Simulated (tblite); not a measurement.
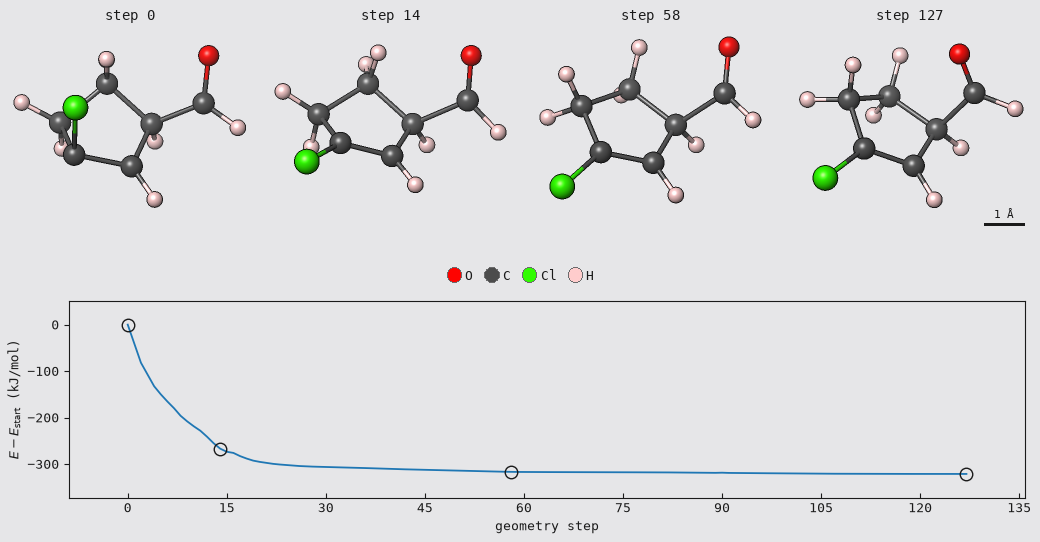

Frames of a relaxation of C6H7ClO (charge +1, multiplicity 2), marked on the history of the run. A ball-and-stick model, seen at a tilt.

Method: tblite 0.8.0, GFN2-xTB geometry optimisation, gas phase. 

Question: Describe the path.

Answer: The energy falls by 321.2 kJ/mol in 127 geometry steps. The largest moves after the best rigid fit, 1.94 Å, are those of Cl and H atoms. By element the largest moves are H 1.94 Å, Cl 1.93 Å, O 0.91 Å, C 0.78 Å. Near-neighbour distances that change, for instance: C–C 1.505 → 1.372 Å, C–Cl 1.791 → 1.675 Å, C–C 1.471 → 1.575 Å, C–O 1.230 → 1.176 Å. Bond angles that change, for instance: C–C–Cl 104.9° → 125.4°, Cl–C–C 105.2° → 123.6°, C–C–C 99.9° → 111.0°. Groups turn about C–C by about 30°. Cost: 0.73 s on 1 thread of Arm Neoverse V2, with other jobs on the host. From step 0 to 14: the Cl atom moves most (1.54 Å), energy −266.8 kJ/mol. From step 14 to 58: H atoms move most (1.00 Å), energy −50.0 kJ/mol. From step 58 to 127: the O atom moves most (1.19 Å), energy −4.46 kJ/mol.

| step | E − E(0), kJ/mol |
| --- | --- |
| 0 | 0.00 |
| 1 | -41.30 |
| 2 | -82.02 |
| 3 | -107.17 |
| 4 | -132.58 |
| 5 | -149.85 |
| 6 | -165.31 |
| 7 | -179.70 |
| 8 | -196.05 |
| 9 | -208.09 |
| 10 | -218.69 |
| 16 | -275.97 |
| 22 | -299.48 |
| 28 | -305.44 |
| 35 | -308.14 |
| 41 | -310.95 |
| 47 | -312.96 |
| 53 | -314.91 |
| 59 | -316.91 |
| 65 | -317.29 |
| 72 | -317.56 |
| 78 | -317.73 |
| 84 | -318.22 |
| 90 | -318.52 |
| 96 | -319.62 |
| 102 | -320.47 |
| 109 | -320.87 |
| 115 | -321.08 |
| 121 | -321.20 |
| 127 | -321.22 |
